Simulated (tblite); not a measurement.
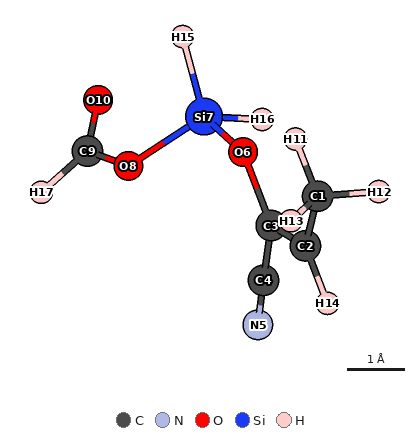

Figure 1. The starting structure (ball-and-stick view, seen at a tilt; atoms are numbered from 1 in the order of the input). Bond lengths as drawn: C–C 1.36 to 1.48 Å, C–H 1.09 to 1.10 Å, C–N 1.17 Å, C–O 1.22 to 1.39 Å, H–Si 1.49 to 1.50 Å and O–Si 1.65 to 1.67 Å.

**Run report: C5H7NO3Si, geometry relaxation**

System: C5H7NO3Si.
Method: GFN2-xTB geometry optimisation, gas phase (tblite 0.8.0).

It belongs to a series of runs on one base structure; here: H on Si replaced by OCHO.

## What the program printed
```
step      E/eV     max force
  0    -847.85928    2.615
  1    -847.82606    7.637
  2    -848.02021    1.981
  3    -848.03512    2.398
  4    -848.09055    0.457
  5    -848.10798    0.351
  6    -848.12045    0.469
  7    -848.13200    0.332
  8    -848.14293    0.329
  9    -848.15230    0.238
 10    -848.15628    0.170
 11    -848.15901    0.147
 12    -848.16202    0.149
 13    -848.16506    0.163
 14    -848.16695    0.116
 15    -848.16790    0.070
 16    -848.16855    0.062
 17    -848.16916    0.077
 18    -848.16969    0.081
 19    -848.17026    0.066
 20    -848.17100    0.093
 21    -848.17189    0.096
 22    -848.17275    0.075
 23    -848.17354    0.069
 24    -848.17444    0.083
 25    -848.17569    0.113
 26    -848.17714    0.127
 27    -848.17828    0.098
 28    -848.17895    0.064
 29    -848.17942    0.059
 30    -848.17984    0.056
 31    -848.18020    0.049
 32    -848.18048    0.044
 33    -848.18071    0.040
 34    -848.18095    0.047
 35    -848.18121    0.044
 36    -848.18146    0.042
 37    -848.18173    0.036
 38    -848.18201    0.048
 39    -848.18231    0.044
 40    -848.18262    0.037
 41    -848.18289    0.037
 42    -848.18307    0.037
 43    -848.18318    0.022
 44    -848.18326    0.020
 45    -848.18334    0.022
 46    -848.18344    0.027
 47    -848.18353    0.024
 48    -848.18360    0.019
 49    -848.18365    0.017
 50    -848.18372    0.028
 51    -848.18383    0.038
 52    -848.18397    0.038
 53    -848.18412    0.037
 54    -848.18426    0.032
 55    -848.18440    0.034
 56    -848.18455    0.040
 57    -848.18469    0.032
 58    -848.18481    0.024
 59    -848.18491    0.028
 60    -848.18499    0.024
 61    -848.18505    0.014
 62    -848.18508    0.015
 63    -848.18510    0.031
 64    -848.18512    0.016
 65    -848.18514    0.011
 66    -848.18515    0.015
 67    -848.18517    0.015
 68    -848.18520    0.018
 69    -848.18525    0.022
 70    -848.18532    0.022
 71    -848.18538    0.013
 72    -848.18540    0.011
 73    -848.18543    0.010
 74    -848.18545    0.012
 75    -848.18548    0.013
 76    -848.18550    0.011
 77    -848.18551    0.012
 78    -848.18553    0.008
```

## Trajectory as extended XYZ (Å, eV, eV/Å), 13 of the 79 frames kept, from step=0 to step=78
```
17
Properties=species:S:1:pos:R:3:forces:R:3 step=0 energy=-847.85928
C    -3.1450    0.2822    0.2484   -0.4040   0.3060   0.1870
C    -2.1522   -0.8123    0.3397    0.7240  -0.3710   0.1470
C    -0.8017   -0.6633    0.3896   -1.0770   0.5920  -0.2680
C     0.0181   -1.8231    0.4679    1.4500  -1.4130   0.2250
N     0.6968   -2.7714    0.5506   -1.5570   2.0900  -0.2160
O    -0.2871    0.6282    0.3167    1.4320  -0.8710  -0.0300
Si    1.3377    0.9923    0.4504   -0.5810   0.5650   1.1170
O     2.1973    0.2541   -0.7492    1.2290   0.0980   0.0240
C     3.5374    0.3424   -0.8517    0.2390   0.9920   1.1800
O     4.2820    0.9830   -0.1316   -1.6940  -1.2190  -1.3100
H    -2.7019    1.2770    0.2052    0.1890  -0.2010   0.0330
H    -3.8246    0.2525    1.1179    0.2530  -0.0660  -0.2970
H    -3.7639    0.1530   -0.6427    0.0280  -0.0730   0.0560
H    -2.5646   -1.8213    0.3924    0.2090   0.2590  -0.0230
H     1.4879    2.4681    0.3510   -0.3830  -0.7070  -0.1490
H     1.8049    0.5219    1.7911   -0.1520   0.0560  -0.6350
H     3.8718   -0.2513   -1.7096    0.0950  -0.0380  -0.0410
17
Properties=species:S:1:pos:R:3:forces:R:3 step=6 energy=-848.12045
C    -3.1505    0.2868    0.2497   -0.0110   0.0160   0.0010
C    -2.1482   -0.8067    0.3459    0.0280   0.0380  -0.0210
C    -0.8165   -0.6486    0.3729   -0.0040   0.0880  -0.0390
C     0.0167   -1.7928    0.4703   -0.1180  -0.0050  -0.0310
N     0.6684   -2.7326    0.5457    0.0720  -0.0360   0.0130
O    -0.2111    0.5746    0.3046    0.0210   0.0980  -0.1290
Si    1.3437    1.0035    0.4956    0.0920  -0.0830   0.0400
O     2.2116    0.2688   -0.7198    0.0140  -0.0990  -0.0580
C     3.5197    0.3457   -0.8487   -0.3010  -0.2490  -0.2550
O     4.2439    0.9686   -0.1447    0.2710   0.2640   0.2780
H    -2.6819    1.2648    0.2084    0.0970  -0.0080   0.0030
H    -3.8172    0.2475    1.1109   -0.0080   0.0050   0.0110
H    -3.7632    0.1473   -0.6406   -0.0030  -0.0020  -0.0140
H    -2.5457   -1.8120    0.3922    0.0910   0.0110   0.0180
H     1.4438    2.4342    0.3333   -0.2990   0.0700  -0.1140
H     1.8069    0.5152    1.7712    0.1780  -0.1350   0.2570
H     3.8726   -0.2524   -1.7104   -0.1200   0.0260   0.0380
17
Properties=species:S:1:pos:R:3:forces:R:3 step=13 energy=-848.16506
C    -3.1456    0.2935    0.2487    0.0360   0.0170  -0.0110
C    -2.1360   -0.7929    0.3390   -0.0640  -0.0160   0.0140
C    -0.8059   -0.6307    0.3531    0.0030  -0.0340  -0.0200
C     0.0085   -1.7911    0.4564    0.0540   0.1070  -0.0090
N     0.6693   -2.7238    0.5497   -0.0300   0.0090  -0.0070
O    -0.1948    0.5875    0.2751    0.0300  -0.1430   0.0720
Si    1.3600    0.9849    0.5329   -0.0010  -0.0380  -0.0660
O     2.2081    0.2454   -0.7000   -0.0270  -0.0100   0.0850
C     3.5097    0.3413   -0.8447   -0.1160  -0.0710  -0.0560
O     4.2335    0.9770   -0.1443    0.0990   0.0670   0.0400
H    -2.6609    1.2636    0.2077    0.0130   0.0410  -0.0020
H    -3.8139    0.2568    1.1096    0.0380  -0.0010  -0.0010
H    -3.7598    0.1574   -0.6415    0.0210   0.0070  -0.0070
H    -2.5123   -1.8050    0.4010    0.0000   0.0070  -0.0060
H     1.3241    2.4119    0.2995   -0.0620   0.0170   0.0120
H     1.8603    0.4871    1.8068   -0.0040   0.0250  -0.0490
H     3.8486   -0.2508   -1.7126    0.0090   0.0170   0.0130
17
Properties=species:S:1:pos:R:3:forces:R:3 step=20 energy=-848.17100
C    -3.1348    0.3030    0.2461    0.0180  -0.0280   0.0040
C    -2.1391   -0.7969    0.3369    0.0070  -0.0010  -0.0050
C    -0.8085   -0.6419    0.3527    0.0280  -0.0060   0.0190
C     0.0166   -1.7922    0.4513   -0.0280  -0.0150   0.0150
N     0.6750   -2.7262    0.5468    0.0160  -0.0030  -0.0150
O    -0.1977    0.5747    0.2929    0.0080  -0.0330  -0.0010
Si    1.3546    0.9834    0.5315   -0.0110  -0.0110   0.0130
O     2.2090    0.2265   -0.6838   -0.0120   0.0730   0.0570
C     3.5080    0.3384   -0.8408   -0.0490  -0.0250  -0.0490
O     4.2372    0.9851   -0.1550   -0.0030   0.0390   0.0220
H    -2.6490    1.2745    0.2062    0.0280  -0.0470   0.0010
H    -3.7987    0.2645    1.1096   -0.0080   0.0290  -0.0070
H    -3.7485    0.1677   -0.6448    0.0010   0.0270   0.0080
H    -2.5209   -1.8074    0.3973   -0.0200   0.0370  -0.0250
H     1.2759    2.4113    0.2992    0.0010  -0.0380  -0.0120
H     1.8718    0.4966    1.8015   -0.0040   0.0340  -0.0020
H     3.8420   -0.2493   -1.7114    0.0280  -0.0350  -0.0220
17
Properties=species:S:1:pos:R:3:forces:R:3 step=26 energy=-848.17714
C    -3.1128    0.3127    0.2434   -0.0090   0.0450  -0.0040
C    -2.1458   -0.8086    0.3320    0.0030  -0.0330   0.0040
C    -0.8136   -0.6749    0.3715   -0.0340  -0.0060  -0.0170
C     0.0130   -1.8223    0.4593    0.0270  -0.0430  -0.0240
N     0.7005   -2.7374    0.5273   -0.0070  -0.0340   0.0150
O    -0.1991    0.5375    0.3222   -0.0050   0.0570   0.0090
Si    1.3414    0.9851    0.5429    0.0200   0.0040   0.0410
O     2.2041    0.2299   -0.6627    0.0070  -0.0180  -0.0750
C     3.4992    0.3417   -0.8460    0.0770   0.0750   0.0670
O     4.2334    1.0112   -0.1844   -0.0460  -0.0280  -0.0580
H    -2.5935    1.2644    0.2059    0.0180   0.0560   0.0010
H    -3.7781    0.2958    1.1065   -0.0030   0.0150   0.0000
H    -3.7300    0.2005   -0.6474   -0.0070   0.0120  -0.0090
H    -2.5598   -1.8034    0.3666    0.0100  -0.1070   0.0090
H     1.2136    2.4051    0.2889    0.0220  -0.0110  -0.0210
H     1.8850    0.5406    1.8157   -0.0020   0.0170   0.0250
H     3.8356   -0.2657   -1.7054   -0.0690   0.0010   0.0360
17
Properties=species:S:1:pos:R:3:forces:R:3 step=32 energy=-848.18048
C    -3.0987    0.3208    0.2417    0.0000  -0.0100   0.0020
C    -2.1508   -0.8220    0.3291    0.0080   0.0190  -0.0090
C    -0.8172   -0.6937    0.3753    0.0010  -0.0070  -0.0070
C     0.0131   -1.8410    0.4548   -0.0010  -0.0060  -0.0050
N     0.7063   -2.7521    0.5220   -0.0270  -0.0140   0.0030
O    -0.2013    0.5208    0.3420   -0.0110  -0.0100   0.0060
Si    1.3366    0.9836    0.5520   -0.0240   0.0080   0.0030
O     2.1997    0.2366   -0.6583   -0.0140  -0.0250   0.0080
C     3.4941    0.3498   -0.8458   -0.0140   0.0050   0.0010
O     4.2298    1.0317   -0.2013   -0.0030   0.0000  -0.0210
H    -2.5628    1.2658    0.2064    0.0080  -0.0320   0.0020
H    -3.7667    0.3186    1.1031    0.0140  -0.0050   0.0060
H    -3.7195    0.2235   -0.6489    0.0180   0.0000  -0.0040
H    -2.5703   -1.8185    0.3534    0.0220   0.0380   0.0010
H     1.1923    2.3970    0.2766    0.0150   0.0280  -0.0080
H     1.8908    0.5679    1.8298    0.0000  -0.0030   0.0080
H     3.8176   -0.2767   -1.6956    0.0070   0.0130   0.0130
17
Properties=species:S:1:pos:R:3:forces:R:3 step=39 energy=-848.18231
C    -3.0863    0.3238    0.2410    0.0310  -0.0190  -0.0010
C    -2.1474   -0.8263    0.3231    0.0040  -0.0100   0.0050
C    -0.8138   -0.7030    0.3729    0.0120   0.0040   0.0190
C     0.0094   -1.8568    0.4478    0.0060   0.0290   0.0180
N     0.6881   -2.7784    0.5208   -0.0340   0.0090  -0.0140
O    -0.2035    0.5147    0.3575    0.0090  -0.0210  -0.0150
Si    1.3300    0.9921    0.5604    0.0040  -0.0120  -0.0190
O     2.1901    0.2279   -0.6426    0.0130  -0.0030   0.0120
C     3.4809    0.3542   -0.8449   -0.0080  -0.0160  -0.0230
O     4.2171    1.0541   -0.2210   -0.0090   0.0360   0.0240
H    -2.5338    1.2590    0.2087   -0.0220   0.0000   0.0040
H    -3.7515    0.3265    1.1051    0.0080  -0.0030  -0.0300
H    -3.7038    0.2363   -0.6533    0.0020   0.0050   0.0290
H    -2.5687   -1.8212    0.3445   -0.0070   0.0130  -0.0180
H     1.1905    2.4030    0.2642   -0.0010  -0.0050   0.0080
H     1.8897    0.5863    1.8390   -0.0020   0.0100   0.0160
H     3.8058   -0.2801   -1.6869   -0.0060  -0.0170  -0.0160
17
Properties=species:S:1:pos:R:3:forces:R:3 step=46 energy=-848.18344
C    -3.0742    0.3245    0.2401   -0.0090   0.0090  -0.0010
C    -2.1421   -0.8295    0.3199   -0.0090   0.0020   0.0020
C    -0.8092   -0.7065    0.3784    0.0060   0.0030  -0.0050
C     0.0083   -1.8630    0.4512   -0.0040   0.0000   0.0000
N     0.6678   -2.7989    0.5149    0.0020   0.0000   0.0010
O    -0.2018    0.5117    0.3627    0.0090  -0.0070   0.0090
Si    1.3296    0.9934    0.5637    0.0100   0.0020  -0.0020
O     2.1870    0.2147   -0.6319    0.0020   0.0120   0.0220
C     3.4737    0.3574   -0.8463   -0.0130  -0.0200  -0.0120
O     4.2028    1.0766   -0.2360    0.0000   0.0200  -0.0010
H    -2.5201    1.2582    0.2119    0.0010   0.0130   0.0010
H    -3.7400    0.3280    1.1023   -0.0120  -0.0070   0.0100
H    -3.6934    0.2444   -0.6523   -0.0100  -0.0040  -0.0110
H    -2.5690   -1.8215    0.3314    0.0040  -0.0050  -0.0020
H     1.1886    2.4030    0.2597    0.0030  -0.0170   0.0000
H     1.8868    0.6044    1.8493    0.0010   0.0030   0.0000
H     3.7983   -0.2848   -1.6827    0.0200  -0.0040  -0.0080
17
Properties=species:S:1:pos:R:3:forces:R:3 step=52 energy=-848.18397
C    -3.0734    0.3279    0.2395   -0.0040  -0.0100   0.0020
C    -2.1421   -0.8274    0.3175    0.0110  -0.0040  -0.0070
C    -0.8088   -0.7092    0.3804   -0.0010   0.0060   0.0060
C     0.0038   -1.8690    0.4517   -0.0020  -0.0080  -0.0080
N     0.6587   -2.8084    0.5121    0.0030   0.0010   0.0040
O    -0.1973    0.5059    0.3726    0.0020   0.0170   0.0030
Si    1.3331    0.9908    0.5688    0.0090  -0.0060   0.0050
O     2.1896    0.2034   -0.6215    0.0030  -0.0250  -0.0100
C     3.4724    0.3581   -0.8498    0.0140   0.0310   0.0170
O     4.1934    1.0981   -0.2536    0.0120  -0.0060  -0.0240
H    -2.5195    1.2625    0.2150   -0.0090  -0.0110   0.0030
H    -3.7399    0.3264    1.1018   -0.0080   0.0040  -0.0060
H    -3.6916    0.2490   -0.6544   -0.0030   0.0040   0.0050
H    -2.5660   -1.8207    0.3218   -0.0240   0.0010   0.0000
H     1.1872    2.3970    0.2558    0.0060   0.0040  -0.0080
H     1.8893    0.6168    1.8594    0.0090  -0.0070  -0.0070
H     3.8043   -0.2892   -1.6807   -0.0180   0.0090   0.0250
17
Properties=species:S:1:pos:R:3:forces:R:3 step=58 energy=-848.18481
C    -3.0773    0.3282    0.2394   -0.0020   0.0090  -0.0020
C    -2.1422   -0.8248    0.3121   -0.0120   0.0060   0.0080
C    -0.8085   -0.7097    0.3834   -0.0180  -0.0070  -0.0020
C    -0.0033   -1.8757    0.4487    0.0020   0.0050   0.0130
N     0.6448   -2.8196    0.5112   -0.0010   0.0050  -0.0070
O    -0.1896    0.5021    0.3893   -0.0210  -0.0040  -0.0100
Si    1.3427    0.9851    0.5758   -0.0210  -0.0020   0.0060
O     2.1993    0.1813   -0.6034    0.0130   0.0080   0.0070
C     3.4744    0.3648   -0.8525    0.0200   0.0030   0.0080
O     4.1865    1.1360   -0.2862   -0.0150   0.0070  -0.0040
H    -2.5277    1.2650    0.2221    0.0050   0.0040   0.0030
H    -3.7485    0.3214    1.0982    0.0100  -0.0090   0.0030
H    -3.6942    0.2541   -0.6559    0.0090  -0.0050  -0.0050
H    -2.5713   -1.8164    0.3086    0.0120   0.0020  -0.0040
H     1.1977    2.3877    0.2460    0.0070   0.0050  -0.0050
H     1.8996    0.6271    1.8703    0.0130  -0.0120  -0.0010
H     3.8106   -0.2945   -1.6706   -0.0030  -0.0130  -0.0080
17
Properties=species:S:1:pos:R:3:forces:R:3 step=65 energy=-848.18514
C    -3.0781    0.3295    0.2391    0.0000  -0.0010   0.0000
C    -2.1440   -0.8240    0.3110   -0.0020   0.0000   0.0000
C    -0.8106   -0.7103    0.3855    0.0010   0.0010  -0.0010
C    -0.0071   -1.8774    0.4506    0.0040   0.0040   0.0000
N     0.6389   -2.8229    0.5090    0.0020   0.0010   0.0010
O    -0.1902    0.5008    0.3928    0.0020  -0.0030   0.0000
Si    1.3429    0.9824    0.5796    0.0010   0.0020  -0.0040
O     2.2044    0.1736   -0.5930    0.0030   0.0040   0.0010
C     3.4759    0.3679   -0.8527    0.0010   0.0010   0.0000
O     4.1827    1.1548   -0.3018   -0.0100   0.0010  -0.0050
H    -2.5291    1.2668    0.2261    0.0020  -0.0040   0.0020
H    -3.7499    0.3179    1.0974   -0.0010   0.0020   0.0000
H    -3.6924    0.2563   -0.6579    0.0020   0.0040  -0.0020
H    -2.5722   -1.8158    0.3021    0.0020   0.0020   0.0030
H     1.2032    2.3837    0.2407   -0.0020  -0.0030   0.0040
H     1.9060    0.6274    1.8730   -0.0070  -0.0070  -0.0020
H     3.8125   -0.2987   -1.6652    0.0040  -0.0060   0.0020
17
Properties=species:S:1:pos:R:3:forces:R:3 step=72 energy=-848.18540
C    -3.0779    0.3305    0.2394    0.0060   0.0040   0.0010
C    -2.1450   -0.8242    0.3110    0.0010   0.0020   0.0020
C    -0.8115   -0.7101    0.3871    0.0020   0.0000  -0.0080
C    -0.0068   -1.8763    0.4521   -0.0050  -0.0020  -0.0050
N     0.6390   -2.8221    0.5081    0.0040   0.0030   0.0040
O    -0.1911    0.5010    0.3934   -0.0010  -0.0010  -0.0050
Si    1.3432    0.9794    0.5800   -0.0020  -0.0050  -0.0010
O     2.2077    0.1666   -0.5880   -0.0060   0.0000  -0.0020
C     3.4761    0.3705   -0.8550   -0.0060  -0.0040   0.0000
O     4.1731    1.1792   -0.3237    0.0040   0.0070   0.0010
H    -2.5260    1.2660    0.2338    0.0050   0.0070   0.0040
H    -3.7538    0.3173    1.0944   -0.0020  -0.0050  -0.0060
H    -3.6871    0.2656   -0.6619    0.0020  -0.0100   0.0040
H    -2.5718   -1.8167    0.3016   -0.0060   0.0060   0.0040
H     1.2040    2.3810    0.2426    0.0030  -0.0050   0.0070
H     1.9005    0.6149    1.8733    0.0020   0.0060   0.0000
H     3.8205   -0.3107   -1.6521   -0.0020   0.0000   0.0030
17
Properties=species:S:1:pos:R:3:forces:R:3 step=78 energy=-848.18553
C    -3.0770    0.3317    0.2400   -0.0040  -0.0020   0.0010
C    -2.1454   -0.8235    0.3122    0.0030  -0.0020   0.0000
C    -0.8120   -0.7099    0.3843    0.0000  -0.0030  -0.0010
C    -0.0065   -1.8752    0.4507    0.0050  -0.0050  -0.0010
N     0.6431   -2.8183    0.5100    0.0010  -0.0020   0.0010
O    -0.1921    0.5013    0.3886    0.0010   0.0010  -0.0060
Si    1.3423    0.9769    0.5793    0.0020  -0.0010   0.0020
O     2.2073    0.1659   -0.5891    0.0010  -0.0040  -0.0020
C     3.4757    0.3712   -0.8555    0.0040   0.0020   0.0030
O     4.1699    1.1857   -0.3293   -0.0050  -0.0030  -0.0020
H    -2.5247    1.2672    0.2376   -0.0060   0.0000   0.0000
H    -3.7564    0.3157    1.0918   -0.0010   0.0030   0.0050
H    -3.6839    0.2657   -0.6626    0.0030   0.0050  -0.0060
H    -2.5737   -1.8151    0.3053   -0.0050  -0.0030   0.0020
H     1.2049    2.3794    0.2476    0.0010   0.0070   0.0020
H     1.8982    0.6088    1.8719    0.0030   0.0020   0.0030
H     3.8232   -0.3155   -1.6466   -0.0030   0.0020   0.0000
```

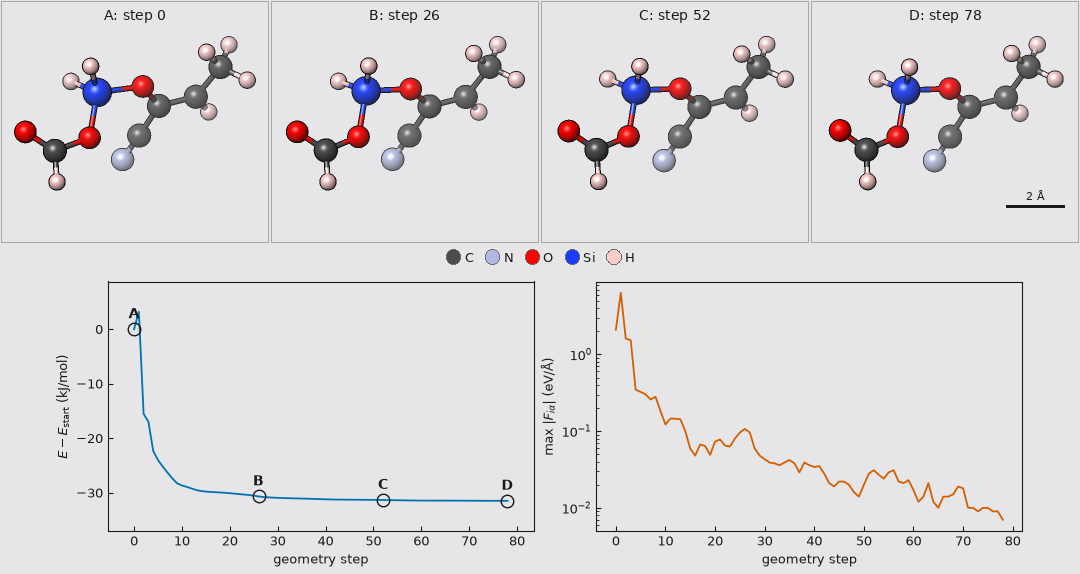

Figure 2. Frames of the relaxation (ball-and-stick view, seen at a tilt) above the curves, on which the letters mark them (steps are counted from 0).

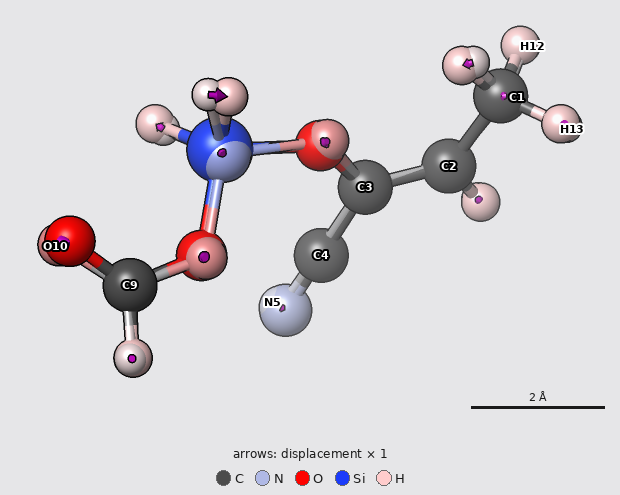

Figure 3. Start (faint) and end (solid) with the displacements as pink arrows, at true length (ball-and-stick view, seen at a tilt). The two geometries are laid on each other by the best rigid fit. The atom that moves furthest after the best rigid fit is H15 (0.31 Å). By element the largest moves are H 0.31 Å, O 0.30 Å, Si 0.13 Å, C 0.08 Å, N 0.08 Å. Distances before and after: O6–Si7 1.670 → 1.618 Å, Si7–H16 1.496 → 1.454 Å, Si7–H15 1.487 → 1.448 Å, O8–C9 1.347 → 1.312 Å. Among the angles that change: C3–O6–Si7 123.9° → 134.0°, H15–Si7–H16 109.9° → 119.0°, O6–Si7–H15 108.0° → 99.7°. After 78 geometry steps the energy has fallen by 31.5 kJ/mol. The largest force component goes from 2.1 to 0.007 eV/Å. (Atoms are counted from 1 in the order of the input.)

This output came from the following input.

## The input
```
{"job": {"kind": "relax", "xc": "GFN2-xTB", "basis": "xTB"}, "charge": 0, "multiplicity": 1}
C     -3.145000     0.282200     0.248400
C     -2.152200    -0.812300     0.339700
C     -0.801700    -0.663300     0.389600
C      0.018100    -1.823100     0.467900
N      0.696800    -2.771400     0.550600
O     -0.287100     0.628200     0.316700
Si     1.337700     0.992300     0.450400
O      2.197300     0.254100    -0.749200
C      3.537400     0.342400    -0.851700
O      4.282000     0.983000    -0.131600
H     -2.701900     1.277000     0.205200
H     -3.824600     0.252500     1.117900
H     -3.763900     0.153000    -0.642700
H     -2.564600    -1.821300     0.392400
H      1.487900     2.468100     0.351000
H      1.804900     0.521900     1.791100
H      3.871800    -0.251300    -1.709600
```

The first line tells a small driver script what to run in tblite; the rest is the geometry in Å.

Run as:
```bash
OMP_NUM_THREADS=1 python <driver script> task.json out
```

## Summary

| quantity | value |
| --- | --- |
| outcome | converged |
| total energy | −848.1855 eV |
| hardware | 1 CPU thread, shared host |
| wall time | 0.64 s |
| peak memory | 0.16 GiB |

Hardware: one thread of Arm Neoverse V1. The machine was shared with other jobs.
